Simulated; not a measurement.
# RbNiF3: which structure is lowest

2 trial structures of RbNiF3 are relaxed, then compared.

Program: an electronic-structure code. Level of theory: DFT PBE, scalar-relativistic, plane waves, PAW. These are calculated values, not measurements.

### 1 The structure to begin with

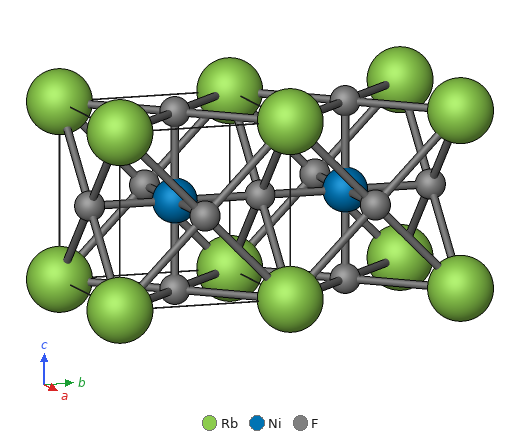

The starting structure, seen slightly off an axis (rubidium green, nickel blue, fluorine grey). 1×2×1 cells are drawn. Atoms on the faces are drawn again on the opposite ones.

As a file:

```
CELL_PARAMETERS angstrom
4.27809 0.00000 0.00000
0.00000 4.27809 0.00000
0.00000 0.00000 4.27809
ATOMIC_POSITIONS crystal
Rb 0.00000 0.00000 0.00000
Ni 0.50000 0.50000 0.50000
F 0.00000 0.50000 0.50000
F 0.50000 0.00000 0.50000
F 0.50000 0.50000 0.00000
```

This is candidate A: cubic perovskite type (Pm-3m, No. 221).

### 2 A first look at the start (candidate A)

input.yaml reads:

```yaml
crystal:
  lattice:
    - [4.2780898549, 0.0, 0.0]
    - [0.0, 4.2780898549, 0.0]
    - [0.0, 0.0, 4.2780898549]
  atoms:
    - { symbol: Rb, position: [0.0, 0.0, 0.0] }
    - { symbol: Ni, position: [0.5, 0.5, 0.5], spin: 2.0 }
    - { symbol: F, position: [0.0, 0.5, 0.5] }
    - { symbol: F, position: [0.5, 0.0, 0.5] }
    - { symbol: F, position: [0.5, 0.5, 0.0] }
basis:
  ecutwfc: 420
kpoints:
  mp_grid: { grid: [4, 4, 4] }
hamiltonian:
  xc: pbe
scf:
  occupations: { method: gaussian, width: 0.1 }
  lower_state_search: "off"
output:
  forces: true
  stress: true
  eigenvalues: true
  populations: true
magnetization:
  spin_polarized: true
```

On the command line:

```sh
> dft run input.yaml --threads 1 --pin off --max-ram 2560MiB --backend cpu --events-out ev --progress --plain --runs-dir out
```

Standard output (excerpt; [...] marks lines left out):

```text
Warning: RAYON_NUM_THREADS=1 ignored (pool sized by the plan → 1); use --threads N
[...]
Pseudopotentials: kind: paw
Pseudopotential: Rb, paw, valence charge 9, recommended cutoff 420 eV (normal), Rb.paw
Pseudopotential: Ni, paw, valence charge 18, recommended cutoff 420 eV (normal), Ni.paw
Pseudopotential: F, paw, valence charge 7, recommended cutoff 420 eV (normal), F.paw
Functional definition: PBE
[...]
Crystal: 5 atoms, lattice volume = 78.298 Å³
Basis set: ecut = 420 eV, 1551 PW (Γ), exchange–correlation on 60×60×60 points (8 copies of the dense FFT grid, shifted against one another)
Bands: 30, of which v1, the nominal top of the filled ones, is band 24 counted from 1 (23 counted from 0)
Symmetry: 48 space group operations
[...]
  atom   1  Rb    -0.00000000     0.00000000     0.00000000
  atom   2  Ni     0.00000000    -0.00000000    -0.00000000
  atom   3  F      0.00000000    -0.00000000     0.00000000
  atom   4  F      0.00000000    -0.00000000     0.00000000
  atom   5  F     -0.00000000    -0.00000000     0.00000000
[...]
--- Stress (GPa, compression-positive) ---
       -5.458516       0.000000       0.000000
        0.000000      -5.458516      -0.000000
        0.000000      -0.000000      -5.458516
  P = ⅓ Tr σ = -5.4585 GPa (-54.585 kbar)
--- Band table (eV; the first three rows and the last of 20) ---
[...]
--- Löwdin populations: 5 sites ---
  site symbol       q [e]    m [muB]
     0     Rb      8.1740    -0.0005
     1     Ni     16.6608     1.7240
     2      F      7.6658     0.0911
     3      F      7.6658     0.0911
     4      F      7.6658     0.0911
  spilling = 0.003495 (of n_electrons = 48.000000)
```

Wall time 4.1 s (1 thread of Arm Neoverse V2, shared host); peak memory 0.33 GiB.

Site by site:

```
atom  moment in the atom's sphere (μB)  Löwdin electrons
 Rb1                              0.00              8.17
 Ni2                              1.71             16.66
  F3                              0.08              7.67
  F4                              0.08              7.67
  F5                              0.08              7.67
```

The Löwdin counts miss 0.17 of the 48 electrons, which the atomic orbitals do not span, so they are no charges.

From the probe: pressure -5.5 GPa, largest force 0.00 eV/Å, gap on this mesh 0.83 eV. With stress or forces this large, a rough relaxation on a coarse mesh goes ahead of the careful one.

### 3 A loose first relaxation (candidate A)

input.yaml: that of step 2 with these lines changed.

```diff
@@ -7,3 +7,3 @@
     - { symbol: Rb, position: [0.0, 0.0, 0.0] }
-    - { symbol: Ni, position: [0.5, 0.5, 0.5], spin: 2.0 }
+    - { symbol: Ni, position: [0.5, 0.5, 0.5], spin: 1.88 }
     - { symbol: F, position: [0.0, 0.5, 0.5] }
@@ -27 +27,6 @@
   spin_polarized: true
+relax:
+  adjacent_minimum: "off"
+  f_tol: 0.04
+  max_steps: 70
+  cell: { stress_tol: 0.4 }
```

On the command line:

```sh
> dft run input.yaml --threads 1 --pin off --max-ram 2560MiB --backend cpu --events-out ev --progress --plain --runs-dir out
```

Standard output:

```text
Warning: RAYON_NUM_THREADS=1 ignored (pool sized by the plan → 1); use --threads N
Engine: dft, aarch64-unknown-linux-gnu
Pseudopotentials: kind: paw
Pseudopotential: Rb, paw, valence charge 9, recommended cutoff 420 eV (normal), Rb.paw
Pseudopotential: Ni, paw, valence charge 18, recommended cutoff 420 eV (normal), Ni.paw
Pseudopotential: F, paw, valence charge 7, recommended cutoff 420 eV (normal), F.paw
Functional definition: PBE
  parameter kappa = 0.804
  parameter beta = 0.06672455060314922
  exchange = pbe_x(kappa = kappa, mu = beta*pi^2/3)
  correlation = pbe_c(beta = beta)
Crystal: 5 atoms, lattice volume = 78.298 Å³
Basis set: ecut = 420 eV, 1551 PW (Γ), exchange–correlation on 60×60×60 points (8 copies of the dense FFT grid, shifted against one another)
Bands: 30, of which v1, the nominal top of the filled ones, is band 24 counted from 1 (23 counted from 0)
Symmetry: 48 space group operations
Space group: Pm-3m (ITA 221), of the structure as read, at distance tolerance 4.3e-5 Å
Magnetic group: BNS 221.92 (UNI 1594), of the structure as read, at distance tolerance 4.3e-5 Å
k-points: 10 of 64
Non-local potential: Rb, projectors of the file, l = 0: 3, l = 1: 2, l = 2: 2
Non-local potential: Ni, projectors of the file, l = 0: 3, l = 1: 2, l = 2: 3, l = 3: 1
Non-local potential: F, projectors of the file, l = 0: 2, l = 1: 2, l = 2: 1
PAW form: soft (Blöchl's): semilocal exchange-correlation on the pseudo side does not see the compensation charge
PAW one-centre angular grid: Rb, 110 points (default); XC on 64 Gauss nodes
PAW one-centre angular grid: Ni, 590 points (default); XC on 64 Gauss nodes
PAW one-centre angular grid: F, 110 points (default); XC on 64 Gauss nodes
Initial density: superposition of atomic densities (chi_scale 0.1, normalization cell, long waves kept (reshape's long-wave potential 0.00 eV rms))
Starting moments: Σ|m| = 1.88 μB on 1 of 5 sites
Initial wavefunctions: pseudopotential atomic-orbital guess
Functional: x = pbe(κ = 0.804, μ = 0.2195149727645171), c = pbe(β = 0.06672455060314922)
SCF iter   1: F=—  HF=-11555.277215 eV  |F-HF|=—  |Δ(HF+E_count)|=         —  Δρ=2.97e-1 (↑1.39e-1 ↓2.97e-1)  dr2=1.12e2  dr2_m=6.79e0  M=0.181 μB ∫|m|=0.187 μB  β_m=0.30  ethr=3.10e-3  ⟨swp⟩=6.5  Hψ=2635  notcnv=0
preconditioner: auto → Kerker (q_TF=auto, 2.515 Å⁻¹)  [metal: Δε(μ)=0.002 eV  Ē_g=14.136 eV  σ=0.100 eV  W_gap=0.01  n_scr=18 (ndim 8)  ℏωp=25.9 eV  f_vac=0.021  D(μ)=14.11/eV (n_scr^D=250)]
spin=Collinear: Kerker preconditioning applied to the charge; magnetization (m = ρ↑ − ρ↓) channel mixes plain (no charge-response kernel on spin).
SCF iter   2: F=—  HF=-11535.183113 eV  |F-HF|=—  |Δ(HF+E_count)|=    2.01e1  Δρ=4.51e-2 (↑4.22e-2 ↓4.51e-2)  dr2=2.18e0  dr2_m=3.73e-1  M=1.657 μB ∫|m|=1.662 μB  β_m=0.30  ethr=3.10e-3  ⟨swp⟩=3.9  Hψ=1633  notcnv=0  defer=21
Mixer restart at iter 2: flushing history
spin-set hold released at iteration 2 (the charge has settled, or the pull on large starting moments outlasts its swing): the magnetisation degrees of freedom join the quasi-Newton model from the next iteration; the mixer history was flushed
SCF iter   3: F=—  HF=-11534.444458 eV  |F-HF|=—  |Δ(HF+E_count)|=   7.39e-1  Δρ=3.89e-2 (↑2.15e-2 ↓3.89e-2)  dr2=1.58e0  dr2_m=2.47e-1  M=1.652 μB ∫|m|=1.660 μB  β_m=0.48  ethr=3.10e-3  ⟨swp⟩=2.3  Hψ=1323  notcnv=0  defer=26
SCF iter   4: F=—  HF=-11534.335872 eV  |F-HF|=—  |Δ(HF+E_count)|=   1.09e-1  Δρ=3.80e-2 (↑1.44e-2 ↓3.80e-2)  dr2=7.68e-1  dr2_m=2.98e-1  M=2.000 μB ∫|m|=2.022 μB  β_m=0.47  ethr=3.10e-3  ⟨swp⟩=3.0  Hψ=944  notcnv=0  defer=27
SCF iter   5: F=—  HF=-11534.386990 eV  |F-HF|=—  |Δ(HF+E_count)|=   5.11e-2  Δρ=2.09e-2 (↑8.69e-3 ↓2.09e-2)  dr2=2.88e-1  dr2_m=1.22e-1  M=2.000 μB ∫|m|=2.025 μB  β_m=0.74  ethr=1.60e-3  ⟨swp⟩=2.2  Hψ=937  notcnv=0  defer=28
SCF iter   6: F=—  HF=-11534.407381 eV  |F-HF|=—  |Δ(HF+E_count)|=   2.04e-2  Δρ=6.96e-3 (↑4.23e-3 ↓6.96e-3)  dr2=9.35e-2  dr2_m=7.72e-3  M=2.000 μB ∫|m|=2.030 μB  β_m=0.78  ethr=6.00e-4  ⟨swp⟩=2.8  Hψ=1009  notcnv=0  defer=28
SCF iter   7: F=—  HF=-11534.385866 eV  |F-HF|=—  |Δ(HF+E_count)|=   2.15e-2  Δρ=2.29e-3 (↑1.69e-3 ↓2.29e-3)  dr2=2.19e-2  dr2_m=2.69e-4  M=2.000 μB ∫|m|=2.030 μB  β_m=0.89  ethr=1.95e-4  ⟨swp⟩=2.6  Hψ=1075  notcnv=0  defer=28
SCF iter   8: F=—  HF=-11534.377938 eV  |F-HF|=—  |Δ(HF+E_count)|=   7.93e-3  Δρ=2.68e-3 (↑1.00e-3 ↓2.68e-3)  dr2=2.57e-3  dr2_m=2.01e-3  M=2.000 μB ∫|m|=2.031 μB  β_m=0.92  ethr=4.55e-5  ⟨swp⟩=2.1  Hψ=1079  notcnv=0  defer=27
SCF iter   9: F=—  HF=-11534.378719 eV  |F-HF|=—  |Δ(HF+E_count)|=   7.81e-4  Δρ=6.34e-4 (↑5.29e-4 ↓6.34e-4)  dr2=2.55e-4  dr2_m=1.67e-4  M=2.000 μB ∫|m|=2.030 μB  β_m=0.96  ethr=5.35e-6  ⟨swp⟩=2.5  Hψ=942  notcnv=0  defer=27
SCF iter  10: F=—  HF=-11534.378933 eV  |F-HF|=—  |Δ(HF+E_count)|=   2.14e-4  Δρ=2.09e-4 (↑1.57e-4 ↓2.09e-4)  dr2=4.88e-5  dr2_m=1.06e-5  M=2.000 μB ∫|m|=2.030 μB  β_m=0.98  ethr=5.31e-7  ⟨swp⟩=2.1  Hψ=867  notcnv=0  defer=27
SCF iter  11: F=—  HF=-11534.377530 eV  |F-HF|=—  |Δ(HF+E_count)|=   1.40e-3  Δρ=1.05e-4 (↑5.29e-5 ↓1.05e-4)  dr2=4.30e-6  dr2_m=3.60e-6  M=2.000 μB ∫|m|=2.030 μB  β_m=0.99  ethr=1.02e-7  ⟨swp⟩=2.1  Hψ=1004  notcnv=0  defer=26
SCF iter  12: F=—  HF=-11534.377535 eV  |F-HF|=—  |Δ(HF+E_count)|=   4.98e-6  Δρ=2.44e-5 (↑8.33e-6 ↓2.44e-5)  dr2=5.52e-7  dr2_m=9.61e-8  M=2.000 μB ∫|m|=2.030 μB  β_m=0.99  ethr=8.96e-9  ⟨swp⟩=2.0  Hψ=892  notcnv=0  defer=26
iter 13 did not close the SCF: its close was put off until two iterations running show no level that it waits for move by more than its bar (scf_convergence_deferred on its scf_iter line)
SCF iter  13: F=-11534.377536 eV  HF=-11534.377536 eV  |F-HF|=2.13e-8  |Δ(HF+E_count)|=   5.47e-7  Δρ=7.20e-6 (↑7.20e-6 ↓3.26e-6)  dr2=2.60e-8  dr2_m=6.44e-9  M=2.000 μB ∫|m|=2.030 μB  β_m=0.93  ethr=2.08e-10  ⟨swp⟩=11.4  Hψ=2993  notcnv=0
SCF iter  14: F=-11534.377536 eV  HF=-11534.377536 eV  |F-HF|=5.56e-8  |Δ(HF+E_count)|=   1.20e-8  Δρ=7.30e-6 (↑3.34e-6 ↓7.30e-6)  dr2=5.93e-8  dr2_m=3.65e-9  M=2.000 μB ∫|m|=2.030 μB  ethr=5.41e-11  ⟨swp⟩=1.9  Hψ=1921  notcnv=0
SCF 1 converged in 14 iterations: F = -11534.377536 eV  dr2 = 5.93e-8
relax step   1: F+E_penalty+E_count = -11534.37753580 eV  Δ(F+E_penalty+E_count) = +0.000e0 eV  max|allowed force component| = 1.847e-28 eV/Å  Δτ_max = 0.0000 Å  P = -5.459 GPa  Ω = 78.298 Å³  (14 SCF iters, dr2 threshold 1.00e-7 eV, accepted)
[... 20 lines left out ...]
relax step   2: F+E_penalty+E_count = -11534.50184356 eV  Δ(F+E_penalty+E_count) = -1.243e-1 eV  max|allowed force component| = 2.346e-29 eV/Å  Δτ_max = 0.0000 Å  P = -2.050 GPa  Ω = 73.714 Å³  energy of the carried Pulay correction = +1.445e-2 eV  (9 SCF iters, dr2 threshold 5.00e-7 eV, accepted)
[... 13 lines left out ...]
relax step   3: F+E_penalty+E_count = -11534.52419500 eV  Δ(F+E_penalty+E_count) = -2.235e-2 eV  max|allowed force component| = 1.041e-29 eV/Å  Δτ_max = 0.0000 Å  P = +0.322 GPa  Ω = 71.209 Å³  energy of the carried Pulay correction = +2.273e-2 eV  (7 SCF iters, dr2 threshold 5.00e-7 eV, accepted)
[... 12 lines left out ...]
relax step   4: F+E_penalty+E_count = -11534.51162546 eV  Δ(F+E_penalty+E_count) = +1.257e-2 eV  max|allowed force component| = 4.000e-29 eV/Å  Δτ_max = 0.0000 Å  P = -0.078 GPa  Ω = 71.209 Å³  stress off target by 7.82e-2 GPa  SCF on the basis re-selected at this cell (its energy is not comparable with the rows above)  (7 SCF iters)
basis re-selected at this cell: Δ(F+E_penalty+E_count) = +1.257e-2 eV, ΔP = -0.400 GPa vs the last step (what re-selecting the basis moved, of the pressure what is left beyond the Pulay correction that the steps carried, after the strain that the cell walked since its last selection, with what the two solves' SCF thresholds leave and, on support functions, any second-order correction that the steps lacked; it is no measure of the basis error at this ecutwfc). This SCF's stress stands 7.82e-2 GPa from its target on what of the cell is left free (relax.cell.stress_tol is 4.00e-1 GPa) and its largest allowed force component is 4.00e-29 eV/Å (relax.f_tol is 4.00e-2 eV/Å): within both
SCF converged after 7 iterations
Magnetization: 2.0000 μB (25.0000 up, 23.0000 down)
Absolute magnetization: 2.0277 μB (∫|ρ↑−ρ↓|, with the PAW one-centre terms)
Spin contamination: 0.0015 ħ² per cell (⟨S²⟩ above its minimum at these occupations)
Per-site moments (μB) at R_I (Å): [(-0.0006484300305837532, 1.2089825649201762), (1.6970930717833246, 0.8548797699913618), (0.07891577312633212, 0.8548797699913618), (0.0789157731263315, 0.8548797699913618), (0.07891577312633158, 0.8548797699913618)]
Free energy (F): -11534.511625 eV
Harris-Foulkes:  -11534.511625 eV  (|F-HF|=2.00e-10)
Internal energy: -11534.511625 eV  (E = F + TS)
E sigma→0 (E₀):  -11534.511625 eV
Fermi energy:    6.153549 eV
--- Per-component energies (eV) ---
  E_band       = -612.541277
  E_kinetic    = 1085.941230
  E_local      = -7329.844784  (includes V_loc(G=0)·N_el)
  E_nonlocal   = 1038.363271
  E_hartree    = 2954.063750
  E_xc         = -452.091703
  E_vxc        = -549.358574  (∫ρ·V_xc dr)
  E_paw        = -4853.129657  (= ΣΔE_a)
  E_vpaw       = -765.775657  (= ΣTr[D̂ρ^β])
  E_aug_tail   = 0.007018  (compensation charges beyond the density's cutoff)
  E_ewald      = -3977.820751
  E_smearing   = -0.000000  (= −TS)
  E_closure    = 0.000000  (closes the sum)
  Σ components = -11534.511625   (vs F -11534.511625, Δ=0.00e0)
--- Forces (eV/Å), atoms counted from 1 ---
  atom   1  Rb    -0.00000000     0.00000000     0.00000000
  atom   2  Ni     0.00000000     0.00000000    -0.00000000
  atom   3  F     -0.00000000     0.00000000    -0.00000000
  atom   4  F      0.00000000     0.00000000    -0.00000000
  atom   5  F      0.00000000    -0.00000000    -0.00000000
  max |Σ_I F_I| component: 5.25e-29 eV/Å
--- Stress (GPa, compression-positive) ---
       -0.078239      -0.000000      -0.000000
       -0.000000      -0.078239       0.000000
       -0.000000       0.000000      -0.078239
  P = ⅓ Tr σ = -0.0782 GPa (-0.782 kbar)
--- Band table (eV; the first three rows and the last of 20) ---
  k-point 0 ↑: bands = ["-98.3756", "-58.7485", "-58.7485", "-58.7485", "-18.4860", "-16.3473", "-15.9619", "-15.9619", "-2.5956", "-2.5956", "-2.5956", "1.2207", "1.2207", "1.2207", "2.9576", "2.9576", "2.9576", "3.2347", "3.2347", "3.2347", "3.2842", "3.2842", "3.9978", "3.9978", "3.9978", "9.4836", "13.5181", "13.5181", "15.4115", "16.4605"]
[... 3 lines left out ...]
--- Relaxed structure (3 steps of the walk, 3 accepted, 1 SCFs on fresh bases) ---
  F+E_penalty+E_count = -11534.51162546 eV   max|allowed force component| = 4.000e-29 eV/Å   (the final SCF, on the basis selected at the relaxed cell)
  cell:  # Å, volume = 71.2087 Å³
    - [4.1448716120793305, -6.66050772433919e-34, 2.5679065925163143e-34]
    - [-9.388908478887775e-34, 4.1448716120793305, 0.0]
    - [6.419766481290786e-34, 0.0, 4.1448716120793305]
  atoms:
    - { symbol: Rb, position: [-2.22091043305348e-33, -6.00246062987374e-35, 2.521033464555784e-34] }
    - { symbol: Ni, position: [0.5, 0.5, 0.5] }
    - { symbol: F, position: [3.6014763779147312e-34, 0.5, 0.5] }
    - { symbol: F, position: [0.5, 3.0012303149411545e-34, 0.5] }
    - { symbol: F, position: [0.5, 0.5, 1.2004921259678956e-35] }
--- Löwdin populations: 5 sites ---
  site symbol       q [e]    m [muB]
     0     Rb      8.1725    -0.0005
     1     Ni     16.6680     1.7133
     2      F      7.6637     0.0947
     3      F      7.6637     0.0947
     4      F      7.6637     0.0947
  spilling = 0.003509 (of n_electrons = 48.000000)
```

Wall time 13 s (1 thread of Arm Neoverse V2, shared host); peak memory 0.34 GiB.

Relaxation path:

| step | E - E(step 1) (eV/cell) | largest force component (eV/Å) | pressure (GPa) | volume (Å³) |
| --- | --- | --- | --- | --- |
| 1 | 0.0000 | 0.0000 | -5.46 | 78.30 |
| 2 | -0.1243 | 0.0000 | -2.05 | 73.71 |
| 3 | -0.1467 | 0.0000 | 0.32 | 71.21 |
| 4 | -0.1341 | 0.0000 | -0.08 | 71.21 |

Step 1 is the start. Step 4 repeats the geometry before it on a plane-wave basis chosen anew for that cell, so its energy need not be comparable with the rows above.

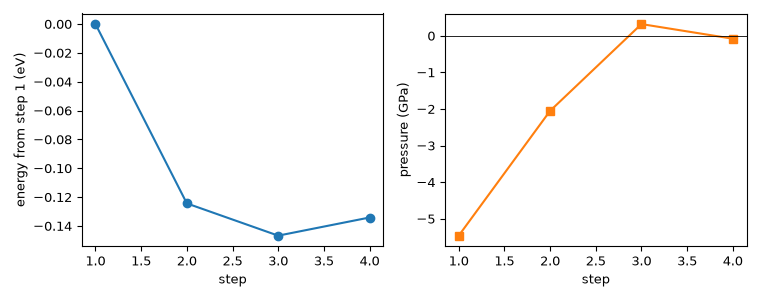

Energy and pressure along the relaxation.

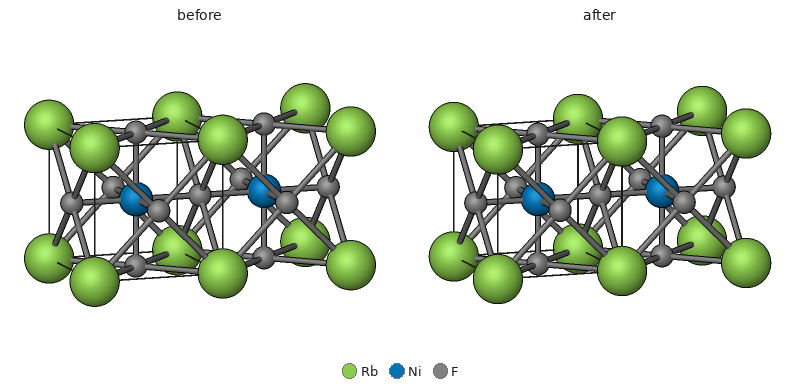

The structure before (left) and after (right) the relaxation, drawn at the same scale.

|  | before | after | change |
| --- | --- | --- | --- |
| a (Å) | 4.278 | 4.145 | -3.1 % |
| b (Å) | 4.278 | 4.145 | -3.1 % |
| c (Å) | 4.278 | 4.145 | -3.1 % |
| volume (Å³/atom) | 15.66 | 14.24 | -9.1 % |
| shortest distance (Å) | 2.139 | 2.072 | -3.1 % |
| space group (0.01 Å) | Pm-3m | Pm-3m | same |

The run keeps the 48 symmetry operations of the start, so it could not have lowered the symmetry.

By site:

```
atom  moment in the atom's sphere (μB)  Löwdin electrons
 Rb1                              0.00              8.17
 Ni2                              1.70             16.67
  F3                              0.08              7.66
  F4                              0.08              7.66
  F5                              0.08              7.66
```

The Löwdin counts miss 0.17 of the 48 electrons, which the atomic orbitals do not span, so they are no charges.

[end of part 1 of 4]
